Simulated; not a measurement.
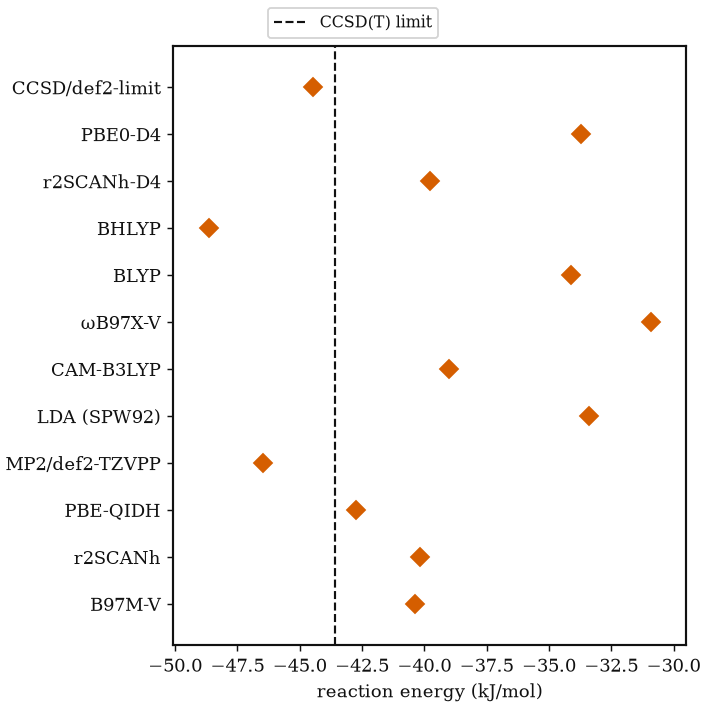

Electronic reaction energy of ZrCl₂F₂ ([F][Zr]([F])([Cl])[Cl]) + SiN₂H₄BrCl (N[Si](N)(Cl)Br) → ZrBrCl₂F ([F][Zr]([Cl])([Cl])[Br]) + SiN₂H₄ClF (N[Si](N)(F)Cl) (SMILES in brackets) at several levels (functionals in def2-TZVPP unless a basis is named), isolated molecules at PBE0-D4 triple-zeta geometries, minima by their frequencies, no zero-point or thermal terms. The line is frozen-core CCSD(T) at the basis limit (MP2 extrapolated from triple and quadruple zeta, plus CCSD(T) less MP2 in a smaller set). PBE-QIDH holds a correlation term that converges slowly with the basis, so part of the distance to the limit is basis error. No dispersion term is added to BHLYP, BLYP, CAM-B3LYP, PBE-QIDH and r2SCANh. The distance of MP2/def2-TZVPP to the limit includes basis error. Core potentials past Kr.

Which level comes closest to the line (CCSD(T) limit), and which misses most?

Answer. Closest PBE-QIDH (−42.7 kJ/mol), against −43.6 kJ/mol; farthest ωB97X-V (−30.9 kJ/mol).

Give the values.

Answer.
| level | kJ/mol | less CCSD(T) limit |
| --- | --- | --- |
| CCSD/def2-limit | −44.5 | −0.9 |
| PBE0-D4 | −33.7 | 9.8 |
| r2SCANh-D4 | −39.8 | 3.8 |
| BHLYP | −48.6 | −5.1 |
| BLYP | −34.1 | 9.5 |
| ωB97X-V | −30.9 | 12.7 |
| CAM-B3LYP | −39.0 | 4.6 |
| LDA (SPW92) | −33.4 | 10.2 |
| MP2/def2-TZVPP | −46.5 | −2.9 |
| PBE-QIDH | −42.7 | 0.8 |
| r2SCANh | −40.2 | 3.4 |
| B97M-V | −40.4 | 3.2 |
| CCSD(T) limit | −43.6 | 0.0 |

Known limits of this run: no scalar relativity up to krypton; outer-core shells are correlated without core-valence functions, which makes the correlated values less sure.
